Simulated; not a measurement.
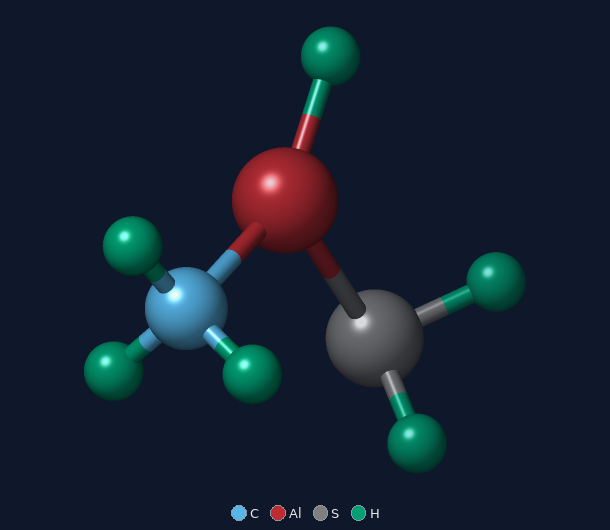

Charge +1, singlet. Computed geometry: PBE0-D4/def2-TZVP optimisation. No frequency run is at hand to confirm it as a minimum. Level of theory: RKS PBE-D4/def2-TZVPP.

Computed properties:

The species is CH6AlS(+) (`[CH3][AlH][SH2+]`).
- dispersion correction: −12.2 kJ/mol

The PBE-D4/def2-TZVPP run behind this (9 atoms in its input) took 2.1 s on 2 threads of Arm Neoverse V1. The host was shared with other jobs. The program was a development build.
